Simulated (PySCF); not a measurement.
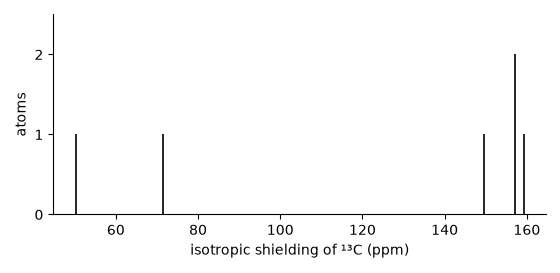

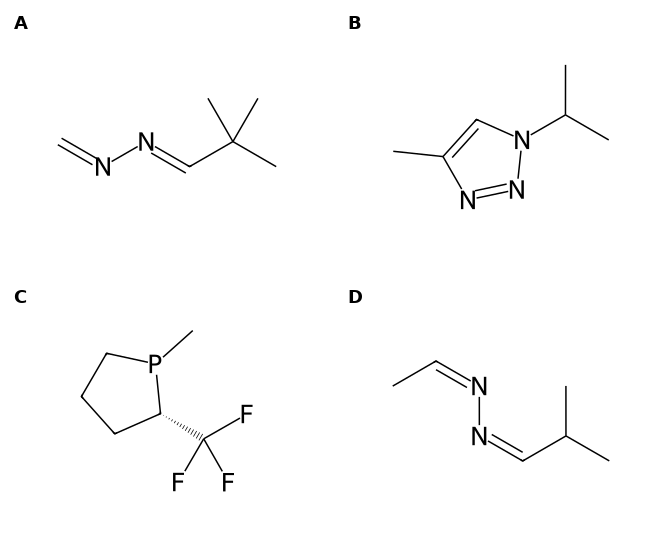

The sticks are computed shieldings of one of the molecules, for one fixed geometry (GFN2-xTB) with near-equal lines merged to their mean. Low shielding means a high chemical shift. Method: GIAO PBE0/pcSseg-1 NMR shielding, non-relativistic, gas phase (PySCF 2.14.0).

Which molecule gives this pattern?

Answer. A, `C=N/N=C/C(C)(C)C`. Its 6 C atoms give lines at 50.2, 71.4, 149.5, 157.1 (2 atoms), 159.2 ppm.

The geometry is semi-empirical. Around P such bond lengths and angles can be off by a tenth of an ångström or more and by several degrees, and values that hang on the shape move with them.

Run times: 4 timed runs behind this (PBE0/pcSseg-1 NMR shielding; inputs of 20 atoms) needed 94 s to 2.8 min of wall time each, on one thread (processor not recorded).
